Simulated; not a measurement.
# Run report: ZrHg$_{3}$, single-point calculation

ZrHg$_{3}$ (Pm-3m, 4 atoms in the cell), computed with DFT, PBEsol, plane waves, PAW, no spin polarisation.

The structure was built on a prototype by a generator; it need not be a known phase. Figures and captions count atoms from 1; the log counts them from 0 in places.

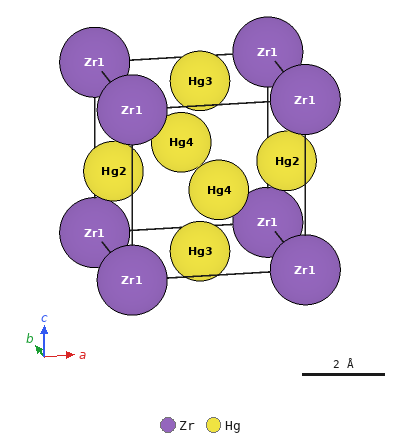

*The structure (spheres-only view of the cell of the calculation, seen slightly off an axis; atoms are numbered from 1 in the order of the input). An atom can appear more than once, as a periodic image.*

## The input
```yaml
crystal:
  lattice:
    - [4.365200707, 0.0, 0.0]
    - [0.0, 4.365200707, 0.0]
    - [0.0, 0.0, 4.365200707]
  atoms:
    - { symbol: Zr, position: [0.0, 0.0, 0.0] }
    - { symbol: Hg, position: [0.0, 0.5, 0.5] }
    - { symbol: Hg, position: [0.5, 0.5, 0.0] }
    - { symbol: Hg, position: [0.5, 0.0, 0.5] }
basis:
  ecutwfc: 420
  ecutrho_ratio: 4
kpoints:
  mp_grid: { grid: [8, 8, 8] }
hamiltonian:
  xc: pbesol
scf:
  occupations: { method: tetrahedron }
output:
  forces: true
  stress: true
  write_density: true
  write_potential: true
  elf: true
  volumetric_format: npy
```

Run as:
```bash
dft run input.yaml --threads 4 --pin off --max-ram 9216MiB --backend cpu --events-out ev --progress --plain --runs-dir out
```

## What the program printed
```
Warning: output.forces, output.stress, relax.cell or npt_langevin: where a Kohn–Sham band that disperses or a degenerate level is filled in part under the method tetrahedron, the forces or the stress that this run publishes need not agree with its energy (scf.occupations.method in the input reference, under Limitations); prefer a smearing scheme for the forces or the stress
Engine: dft, aarch64-unknown-linux-gnu
Pseudopotentials: kind: paw
Pseudopotential: Zr, paw, valence charge 12, recommended cutoff 420 eV (normal), Zr.paw
Pseudopotential: Hg, paw, valence charge 20, recommended cutoff 420 eV (normal), Hg.paw
Functional definition: PBEsol
  exchange = pbesol_x
  correlation = pbesol_c
Crystal: 4 atoms, lattice volume = 83.179 Å³
Basis set: ecut = 420 eV, 1647 PW (Γ), exchange–correlation on 60×60×60 points (8 copies of the dense FFT grid, shifted against one another)
Bands: 44, of which v1, the nominal top of the filled ones, is band 36 counted from 1 (35 counted from 0)
Symmetry: 48 space group operations
Space group: Pm-3m (ITA 221), of the structure as read, at distance tolerance 4.4e-5 Å
k-points: 35 of 512
Non-local potential: Zr, projectors of the file, l = 0: 3, l = 1: 2, l = 2: 2, l = 3: 2
Non-local potential: Hg, projectors of the file, l = 0: 3, l = 1: 2, l = 2: 2, l = 3: 1
PAW form: soft (Blöchl's): semilocal exchange-correlation on the pseudo side does not see the compensation charge
PAW frozen core: Zr, regenerated for the run's functional, and the local potential with it (the file was generated under x = pbe(κ = 0.804, μ = 0.2195149727645171), c = pbe(β = 0.06672455060314922))
PAW frozen core: Hg, regenerated for the run's functional, and the local potential with it (the file was generated under x = pbe(κ = 0.804, μ = 0.2195149727645171), c = pbe(β = 0.06672455060314922))
PAW one-centre angular grid: Zr, 590 points (default); XC on 64 Gauss nodes
PAW one-centre angular grid: Hg, 590 points (default); XC on 64 Gauss nodes
Initial density: superposition of atomic densities (neutral atoms: chi_scale 0, normalization atom), corrected by the library's trained network
Initial wavefunctions: pseudopotential atomic-orbital guess
Functional: x = pbesol(κ = 0.804, μ = 0.12345679012345678), c = pbesol(β = 0.046)
SCF iter   1: F=—  HF=-45133.492577 eV  |F-HF|=—  |Δ(HF+E_count)|=         —  Δρ=5.78e-3  dr2=5.84e-2  ethr=1.77e-3  ⟨swp⟩=6.2  Hψ=5162  notcnv=0
preconditioner: auto → Kerker (q_TF=auto, 2.663 Å⁻¹)  [metal: no gap  n_scr=26 (ndim 8)  ℏωp=27.6 eV  f_vac=0.000]
SCF iter   2: F=—  HF=-45133.484014 eV  |F-HF|=—  |Δ(HF+E_count)|=   8.56e-3  Δρ=2.83e-3  dr2=1.58e-2  ethr=8.11e-5  ⟨swp⟩=2.0  Hψ=1999  notcnv=0  defer=67
SCF iter   3: F=—  HF=-45133.482232 eV  |F-HF|=—  |Δ(HF+E_count)|=   1.78e-3  Δρ=6.99e-4  dr2=9.66e-4  ethr=2.19e-5  ⟨swp⟩=2.0  Hψ=2067  notcnv=0  defer=68
SCF iter   4: F=—  HF=-45133.481989 eV  |F-HF|=—  |Δ(HF+E_count)|=   2.43e-4  Δρ=2.42e-4  dr2=1.47e-4  ethr=1.34e-6  ⟨swp⟩=2.3  Hψ=2491  notcnv=0  defer=68
SCF iter   5: F=—  HF=-45133.482011 eV  |F-HF|=—  |Δ(HF+E_count)|=   2.14e-5  Δρ=8.97e-5  dr2=6.09e-6  ethr=2.04e-7  ⟨swp⟩=2.1  Hψ=2337  notcnv=0  defer=68
SCF iter   6: F=—  HF=-45133.481983 eV  |F-HF|=—  |Δ(HF+E_count)|=   2.79e-5  Δρ=2.54e-5  dr2=7.65e-7  ethr=8.46e-9  ⟨swp⟩=2.0  Hψ=2651  notcnv=0  defer=68
SCF iter   7: F=-45133.481988 eV  HF=-45133.481988 eV  |F-HF|=2.64e-9  |Δ(HF+E_count)|=   5.84e-6  Δρ=6.07e-6  dr2=3.03e-8  ethr=1.39e-10  ⟨swp⟩=9.8  Hψ=9110  notcnv=0
SCF 1 converged in 7 iterations: F = -45133.481988 eV  dr2 = 3.03e-8
  greatest PAW one-centre occupation: 1.000 electrons in one spin orbital (limit 2), on the Hg atom at site 3 (counted from 0), in its partial waves of l = 0
SCF converged after 7 iterations
Stability not checked: this state was not tested for a lower state beside it, because cold or Methfessel-Paxton smearing, or corrected tetrahedra, fill the levels in a way that the test cannot read (fill_not_monotonic; see scf.lower_state_search)
Free energy (F): -45133.481988 eV
Harris-Foulkes:  -45133.481988 eV  (|F-HF|=2.64e-9)
Internal energy: -45133.481199 eV  (E = F + TS)
E sigma→0 (E₀):  -45133.481988 eV
Entropy (-TS):   -0.000790 eV (-0.197 meV/atom)
Fermi energy:    16.969693 eV
--- Per-component energies (eV) ---
  E_band       = -1116.329185
  E_kinetic    = 2145.533023
  E_local      = -7794.466664  (includes V_loc(G=0)·N_el)
  E_nonlocal   = 305.130281
  E_hartree    = 3307.323492
  E_xc         = -820.527103
  E_vxc        = -979.829183  (∫ρ·V_xc dr)
  E_paw        = -32298.604474  (= ΣΔE_a)
  E_vpaw       = -1407.344536  (= ΣTr[D̂ρ^β])
  E_aug_tail   = 0.002680  (compensation charges beyond the density's cutoff)
  E_ewald      = -9979.024107
  E_core_change = 1.151674  (= ΣΔE_core)
  E_smearing   = -0.000790  (= −TS)
  E_closure    = -0.000000  (closes the sum)
  Σ components = -45133.481988   (vs F -45133.481988, Δ=0.00e0)
--- Forces (eV/Å), atoms counted from 1 ---
  atom   1  Zr    -0.00000000     0.00000000     0.00000000
  atom   2  Hg     0.00000000    -0.00000000     0.00000000
  atom   3  Hg     0.00000000     0.00000000     0.00000000
  atom   4  Hg     0.00000000    -0.00000000    -0.00000000
  max |Σ_I F_I| component: 1.10e-28 eV/Å
--- Stress (GPa, compression-positive) ---
       -0.331288       0.000000       0.000000
        0.000000      -0.331288       0.000000
        0.000000       0.000000      -0.331288
  P = ⅓ Tr σ = -0.3313 GPa (-3.313 kbar)
--- Band table (eV; the first three rows and the last of 35) ---
  k-point 0: bands = ["-98.1448", "-98.1424", "-98.1424", "-46.5419", "-46.5419", "-46.5419", "-46.5256", "-46.5256", "-46.5256", "-46.4889", "-46.4889", "-46.4889", "-32.2033", "-10.2409", "-10.2409", "-10.2409", "7.4413", "8.5959", "8.7089", "8.7089", "8.7089", "8.8232", "8.8232", "9.9912", "9.9912", "9.9912", "10.6426", "10.6426", "11.0681", "11.2984", "11.2984", "11.2984", "16.1056", "16.1056", "17.0425", "17.0425", "17.0425", "19.1916", "19.1916", "19.1916", "21.2465", "21.2465", "23.2666", "23.7260"]
  k-point 1: bands = ["-98.1447", "-98.1425", "-98.1424", "-46.5411", "-46.5411", "-46.5407", "-46.5258", "-46.5258", "-46.5256", "-46.4903", "-46.4895", "-46.4895", "-32.2031", "-10.2457", "-10.2412", "-10.2412", "7.5898", "8.6649", "8.7389", "8.7738", "8.7738", "8.8661", "8.9057", "9.9561", "10.0088", "10.0088", "10.5870", "10.6458", "11.0126", "11.1529", "11.1529", "11.2985", "14.9393", "16.1526", "16.9997", "16.9997", "17.7064", "19.1695", "19.3147", "19.3147", "20.4575", "21.5818", "23.6781", "23.9277"]
  k-point 2: bands = ["-98.1445", "-98.1427", "-98.1424", "-46.5390", "-46.5390", "-46.5372", "-46.5264", "-46.5264", "-46.5257", "-46.4938", "-46.4910", "-46.4910", "-32.2027", "-10.2573", "-10.2420", "-10.2420", "8.0049", "8.8195", "8.8515", "8.9639", "8.9639", "8.9933", "9.1338", "9.8634", "10.0450", "10.0450", "10.4392", "10.6444", "10.7919", "10.7919", "10.8596", "11.2988", "13.3081", "16.3048", "16.8159", "16.8159", "18.1664", "19.1175", "19.2058", "19.8142", "19.8142", "21.9675", "23.9217", "23.9217"]
  k-point 34: bands = ["-98.1432", "-98.1432", "-98.1432", "-46.5462", "-46.5462", "-46.5462", "-46.5358", "-46.5104", "-46.5104", "-46.5104", "-46.4824", "-46.4824", "-32.2012", "-10.2594", "-10.2594", "-10.2594", "8.5691", "8.5691", "8.5691", "8.7401", "9.5621", "9.5621", "9.5621", "10.0635", "10.0635", "10.0635", "10.2357", "10.2357", "11.1114", "11.1114", "11.1114", "14.3404", "14.3404", "14.3404", "14.7704", "15.7319", "15.7319", "15.7319", "19.2583", "19.2583", "21.1144", "21.1144", "21.1144", "21.6007"]
```

## File rho_z.tsv
```
# z_ang	rho[e/angstrom^3]
# format = dft-planar-average/11
# lattice	4.365200707	0.000000000	0.000000000
# lattice	0.000000000	4.365200707	0.000000000
# lattice	0.000000000	0.000000000	4.365200707
# sites	4
# site	40	0.000000000	0.000000000	0.000000000
# site	80	0.000000000	2.182600353	2.182600353
# site	80	2.182600353	2.182600353	0.000000000
# site	80	2.182600353	0.000000000	2.182600353
0.000000	1.418709e0
0.145507	1.351835e0
0.291013	1.165675e0
0.436520	9.042600e-1
0.582027	6.342751e-1
0.727533	4.199683e-1
0.873040	2.934642e-1
1.018547	2.460406e-1
1.164054	2.536498e-1
1.309560	3.187952e-1
1.455067	4.795827e-1
1.600574	7.584937e-1
1.746080	1.129155e0
1.891587	1.520440e0
2.037094	1.826882e0
2.182600	1.944411e0
2.328107	1.826882e0
2.473614	1.520440e0
2.619120	1.129155e0
2.764627	7.584937e-1
2.910134	4.795827e-1
3.055640	3.187952e-1
3.201147	2.536498e-1
3.346654	2.460406e-1
3.492161	2.934642e-1
3.637667	4.199683e-1
3.783174	6.342751e-1
3.928681	9.042600e-1
4.074187	1.165675e0
4.219694	1.351835e0
```

## File v_z.tsv
```
# z_ang	v_es[eV]	v_tot[eV]
# format = dft-planar-average/11
# xc	pbesol
# density_cutoff_ev	1680
# datasets	Zr=:simpson_from_first_knot:soft:shift=-755746	Hg=:simpson_from_first_knot:soft:shift=-1128775
# lattice	4.365200707	0.000000000	0.000000000
# lattice	0.000000000	4.365200707	0.000000000
# lattice	0.000000000	0.000000000	4.365200707
# sites	4
# site	40	0.000000000	0.000000000	0.000000000
# site	80	0.000000000	2.182600353	2.182600353
# site	80	2.182600353	2.182600353	0.000000000
# site	80	2.182600353	0.000000000	2.182600353
0.000000	2.211500e0	-1.122903e1
0.145507	2.696258e0	-1.061682e1
0.291013	4.113074e0	-8.821607e0
0.436520	6.340833e0	-6.001211e0
0.582027	9.126790e0	-2.497752e0
0.727533	1.199634e1	1.086558e0
0.873040	1.430799e1	3.982561e0
1.018547	1.558643e1	5.582194e0
1.164054	1.573639e1	5.679591e0
1.309560	1.463538e1	4.162237e0
1.455067	1.244393e1	1.320202e0
1.600574	9.875020e0	-2.011582e0
1.746080	7.608178e0	-5.050127e0
1.891587	5.981788e0	-7.331624e0
2.037094	5.043513e0	-8.704216e0
2.182600	4.742454e0	-9.155930e0
2.328107	5.043513e0	-8.704216e0
2.473614	5.981788e0	-7.331624e0
2.619120	7.608178e0	-5.050127e0
2.764627	9.875020e0	-2.011582e0
2.910134	1.244393e1	1.320202e0
3.055640	1.463538e1	4.162237e0
3.201147	1.573639e1	5.679591e0
3.346654	1.558643e1	5.582194e0
3.492161	1.430799e1	3.982561e0
3.637667	1.199634e1	1.086558e0
3.783174	9.126790e0	-2.497752e0
3.928681	6.340833e0	-6.001211e0
4.074187	4.113074e0	-8.821607e0
4.219694	2.696258e0	-1.061682e1
```

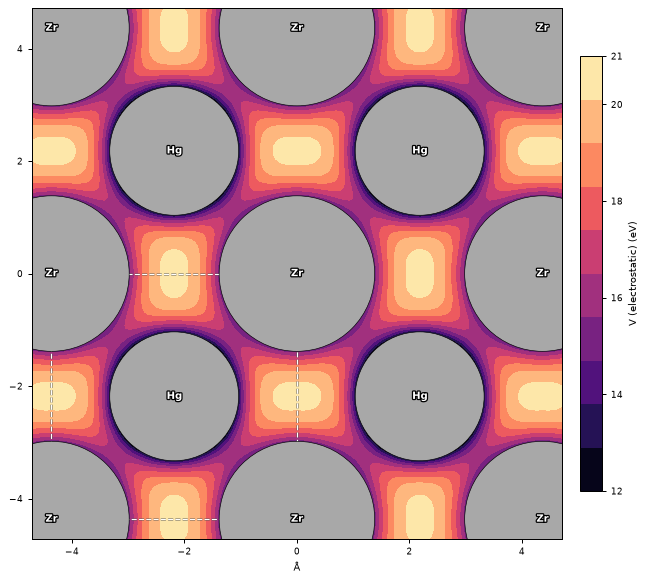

*Electrostatic potential (local pseudopotential plus Hartree) felt by an electron on the (001) plane of the conventional cell. Grey discs, where drawn, cover atomic cores.*

Atoms in the plane: Zr and Hg. Outside the cores the potential energy rises away from the atoms and is highest about 2.0 Å from the nearest atoms; outside the discs it spans about 8 eV, and its zero is arbitrary. The fields are those of the smooth PAW valence density.

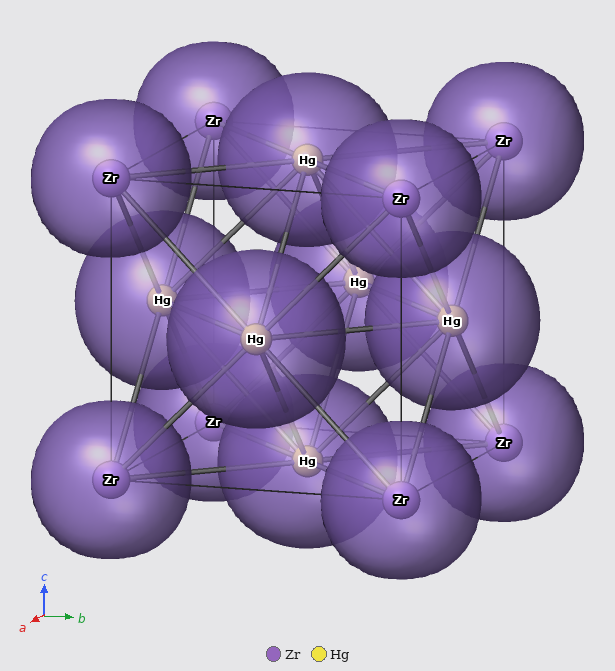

*Isosurface of the valence pseudo-density at 0.3 e/Å³ (purple), seen slightly off an axis. Sticks mark near contacts. The outline is the cell set on symmetry axes.*

At this value the density breaks into separate islands; it holds about 85 % of the electrons treated as valence (semicore included). It is pinched off along the Zr–Hg (3.09 Å) and Hg–Hg (3.09 Å) contacts. On the grid the lowest density along these lines, outside the cores, is 0.19 e/Å³ (Zr–Hg, 3.09 Å) and 0.21 e/Å³ (Hg–Hg, 3.09 Å).

## Key numbers

```csv
quantity,value
outcome,converged
space group (tolerance 0.01 Å),Pm-3m (221)
electrons treated,72
free energy,−45133.4820 eV
Fermi energy,16.970 eV
pressure,−0.33 GPa
largest force (length of the vector),under 0.001 eV/Å
hardware,"4 threads of Arm Neoverse V1, 24 GiB of memory available, shared host"
wall time,2.3 s (CPU time 8.4 s)
peak memory,0.44 GiB
```

Settings chosen away from the usual ones: scf.occupations.width = null, scf.occupations.method = "tetrahedron". The program warns: forces and stress from tetrahedron occupations may miss the slope of the energy. Spin–orbit coupling is left out, which matters for Hg.
